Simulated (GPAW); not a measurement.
# Ballistic transport through an Al chain with a Si atom bridging one bond, from relaxation to T(E), part 3 of 3

Aim: the conductance of an Al chain with a Si atom bridging one bond after relaxation, and whether geometry, basis or functional moves it most.

GPAW 26.7.0; GPAW LCAO, PAW setups; relaxation of the junction within the symmetry of its start, lead ends held (the session's first sound run).

So far, transmission at the Fermi level (one spin): step 3 (double-zeta polarised basis, PBE, GPAW) 1.06; step 4 (basis szp(dzp), PBE, GPAW) 1.04; step 5 (basis sz(dzp), PBE, GPAW) 1.06; step 6 (RPBE) 1.04; step 7 (the structure as built: geometry = "as built", PBE, GPAW) 1.50. Also open channels of the lead at the Fermi level (one spin): 2 in steps 3, 4 and 7.

### 9. Comparison (continued)

The transmission, zone mean, sum over the listed spins by energy, zero at the Fermi level:

| energy (eV) | dzp | szp | sz | dzp-RPBE | asbuilt |
| --- | --- | --- | --- | --- | --- |
| -2.0000 | 0.235 | 0.227 | 0.171 | 0.239 | 0.991 |
| -1.7500 | 0.352 | 0.367 | 0.266 | 0.361 | 0.992 |
| -1.5000 | 0.640 | 0.769 | 2.6e-8 | 0.659 | 0.861 |
| -1.4250 | 0.816 | 0.994 | 5.8e-10 | 0.837 | 0.725 |
| -1.3500 | 0.996 | 6.1e-7 | 7.5e-11 | 0.996 | 0.447 |
| -1.2500 | 4.5e-7 | 3.0e-7 | 1.1e-11 | 3.6e-7 | 4.0e-8 |
| -1.0000 | 1.5e-10 | 2.7e-11 | 6.6e-13 | 1.3e-10 | 4.4e-10 |
| -0.7500 | 1.1e-11 | 1.4e-12 | 1.8e-13 | 9.7e-12 | 2.1e-10 |
| -0.5000 | 1.1e-11 | 1.1e-12 | 7.4e-12 | 1.0e-11 | 4.2e-11 |
| -0.2500 | 0.589 | 0.539 | 0.585 | 0.577 | 0.745 |
| 0.0000 | 1.06 | 1.04 | 1.06 | 1.04 | 1.50 |
| 0.2500 | 0.986 | 0.957 | 0.996 | 0.964 | 1.32 |
| 0.5000 | 1.000 | 0.978 | 1.02 | 0.979 | 0.966 |
| 0.7000 | 1.20 | 1.23 | 1.27 | 1.17 | 1.01 |
| 0.7500 | 1.23 | 0.508 | 1.20 | 1.23 | 1.07 |
| 1.0000 | 0.745 | 1.01 | 1.12 | 0.448 | 1.52 |
| 1.2500 | 1.04 | 1.15 | 1.19 | 0.975 | 1.62 |
| 1.5000 | 1.19 | 1.25 | 1.28 | 1.16 | 1.64 |
| 1.7500 | 1.26 | 1.30 | 1.33 | 1.24 | 1.61 |
| 2.0000 | 1.25 | 1.30 | 1.35 | 1.25 | 1.53 |

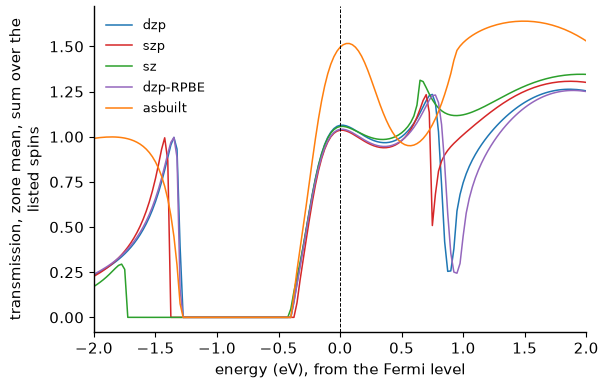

Transmission, zone mean, sum over the listed spins against energy.

### 10. Functional RPBE, smearing 0.05, SCF mesh 1×1×1

The functional moves levels against the Fermi level. Smearing helps the SCF of a metal converge, but it blurs occupations at band edges near the Fermi level. The SCF mesh sets the Fermi level of the repeated cell.

This step: GPAW LCAO, PAW setups; Landauer transmission from Green's functions with principal layers (ASE), zero bias (GPAW 26.7.0).

Input file run.py:

```python
import json
import numpy as np
from ase import Atoms
from ase.transport.calculators import TransportCalculator
from gpaw import GPAW, FermiDirac
from gpaw.lcao.tools import get_lcao_hamiltonian
from scipy.linalg import eigh

# The junction with lead layers at both ends, along the third cell vector
device = Atoms(
    ['Al', 'Al', 'Al', 'Al', 'Al', 'Al', 'Al', 'Si', 'Al', 'Al', 'Al', 'Al', 'Al', 'Al', 'Al'],
    positions=[
        [4.50000, 4.50000, 1.20000],
        [4.50000, 4.50000, 3.60000],
        [4.50000, 4.50000, 6.00000],
        [4.50000, 4.50000, 8.40000],
        [4.50000, 4.50000, 10.80000],
        [4.50000, 4.50000, 13.20000],
        [5.68374, 4.50000, 15.46557],
        [7.53090, 4.50000, 16.90000],
        [5.68374, 4.50000, 18.33443],
        [4.50000, 4.50000, 20.60000],
        [4.50000, 4.50000, 23.00000],
        [4.50000, 4.50000, 25.40000],
        [4.50000, 4.50000, 27.80000],
        [4.50000, 4.50000, 30.20000],
        [4.50000, 4.50000, 32.60000]],
    cell=[[9.0, 0.0, 0.0], [0.0, 9.0, 0.0], [0.0, 0.0, 33.8]],
    pbc=True)

# One principal layer of the lead: the first 4 atoms of the device
lead = Atoms(
    ['Al', 'Al', 'Al', 'Al'],
    positions=[
        [4.50000, 4.50000, 1.20000],
        [4.50000, 4.50000, 3.60000],
        [4.50000, 4.50000, 6.00000],
        [4.50000, 4.50000, 8.40000]],
    cell=[[9.0, 0.0, 0.0], [0.0, 9.0, 0.0], [0.0, 0.0, 9.6]],
    pbc=True)

settings = dict(mode='lcao', basis='dzp', xc='RPBE', h=0.2,
                occupations=FermiDirac(0.05), maxiter=250,
                mixer=dict(beta=0.1, nmaxold=8, weight=100.0),
                convergence=dict(density=0.0001))
energies = np.arange(-2, 2 + 1e-9, 0.025)
eta = 0.0001
n1, n2 = 1, 1
# k and -k transmit alike, so half of the mesh across the current serves
mesh = [(i, j) for i in range(n1) for j in range(n2) if (i, j) <= (-i % n1, -j % n2)]
weights = np.array([1 if (i, j) == (-i % n1, -j % n2) else 2 for i, j in mesh]) / (n1 * n2)

# [... helper functions left out ...]
fermi_lead = ground_state(lead, (1, 1, 12), 'lead.txt')
fermi_device = ground_state(device, (1, 1, 1), 'device.txt')
# [... loop over the mesh left out, but for ...]
        # Shift the lead onto the potential of the device's first layer
        shift = ((H[:, 0, 0] - H0[:, 0, 0]) / S0[0, 0]).real.mean()
# [...]
kT = 8.617333e-5 * 300
bias = [0.1, 0.2, 0.5, 1.0, 1.5, 2.0]
# [... integrals and printing left out ...]
```

Run with:

```console
OMP_NUM_THREADS=1 OPENBLAS_NUM_THREADS=1 python run.py
```

What it wrote:

```text
basis functions: device 195, principal layer 52
Fermi level: lead -3.0906 eV, device -3.0020 eV; lead shifted by -0.0090 eV
largest coupling past the next layer 1.42e-15 eV, largest misfit of the first layer 0.044 eV
  E-E_F (eV)   T (one spin)  channels
    -2.000    2.3999e-01    1.0000
    -1.975    2.4847e-01    1.0000
    -1.950    2.5749e-01    1.0000
    -1.925    2.6712e-01    1.0000
    -1.900    2.7745e-01    1.0000
    -1.875    2.8858e-01    1.0000
    -1.850    3.0064e-01    1.0000
    -1.825    3.1375e-01    1.0000
    -1.800    3.2806e-01    1.0000
    -1.775    3.4374e-01    1.0000
    -1.750    3.6100e-01    1.0000
    -1.725    3.8006e-01    1.0000
    -1.700    4.0120e-01    1.0000
    -1.675    4.2471e-01    1.0000
    -1.650    4.5095e-01    1.0000
    -1.625    4.8034e-01    1.0000
[...]
1.825    1.2616e+00    3.0000
     1.850    1.2626e+00    3.0000
     1.875    1.2629e+00    3.0000
     1.900    1.2625e+00    3.0000
     1.925    1.2614e+00    3.0000
     1.950    1.2596e+00    3.0000
     1.975    1.2572e+00    3.0000
     2.000    1.2542e+00    3.0000
conductance at 300 K: 1.1525 G0 a cell; thermopower 3.078 uV/K
current from the zero-bias T(E) at 0.1 V: 8.8866 uA
current from the zero-bias T(E) at 0.2 V: 17.516 uA
current from the zero-bias T(E) at 0.5 V: 39.317 uA
current from the zero-bias T(E) at 1.0 V: 60.955 uA
current from the zero-bias T(E) at 1.5 V: 81.976 uA
current from the zero-bias T(E) at 2.0 V: 95.134 uA
```

Run time: 49 s. Hardware: 1 thread of Arm Neoverse V2, shared host; peak memory 1.1 GiB.

The run finished with changed settings (xc = "RPBE", width = 0.05 and scf_mesh = [1, 1, 1]); it serves as a test.

Side by side:

| quantity | this run | sound run | difference |
| --- | --- | --- | --- |
| conductance (G₀) | 1.1525 | 1.0534 | 0.0990 |
| thermopower (μV/K) | 3.0781 | -1.6377 | 4.72 |
| largest misfit of the first principal layer (eV) | 0.043911 | 0.026086 | 0.0178 |
| shift that aligns the lead (eV) | -0.0090241 | 0.0039042 | -0.0129 |
| transmission at the Fermi level (one spin) | 1.1676 | 1.0632 | 0.104 |

The thermopower changes sign: 3.08 μV/K against -1.64 μV/K.

### 11. Summary of results

| Property | Result |
| --- | --- |
| conductance | 1.05 G₀ |
| transmission at the Fermi level, mean of the spins | 1.06 |
| thermopower | -1.64 μV/K |
| open channels of the lead there | 2 |

In words: In the dzp basis the junction conducts 1.05 G₀ at 300 K, with T = 1.06 a spin at the Fermi level; the sz basis reaches that conductance within 10 %. Relaxation moved atoms by up to 1.2 Å and took the conductance from 1.48 to 1.05 G₀, as a ratio a larger change than the step from dzp to the minimal basis. The scatterer reflects about 47 % of the incoming channels at the Fermi level. At the Fermi level two eigenchannels carry the current (0.72 and 0.34). Measured against the first run (dzp), the nearest curve is that of dzp-RPBE (r.m.s. 0.082) and the farthest that of asbuilt (0.42). Over the compared runs wall time goes from 33 s (sz) to 60 s (dzp-RPBE), on a shared host. The leads kept an estimated spacing and the cell its length, so the junction may be under some tension or compression. The geometry comes from the orbital basis, which tends to overbind, and kept the symmetry of the start, so a structure of lower symmetry may lie lower. An evenly spaced straight chain is an idealisation: free chains tend to dimerise, zigzag or, where a band edge lies near the Fermi level, turn magnetic. The currents use the zero-bias T(E) throughout, which holds only while the bias is small against the distance to the nearest feature.

[Logs are printed without paths, hosts, clocks, repeated set-up lines and the standing remarks that a program may print on its own settings, such as how far it seeks lower states.]

[Hosts, paths, dates, database ids (printed as entryN), source tags and the programs' standing remarks are cut or masked in the printed files.]
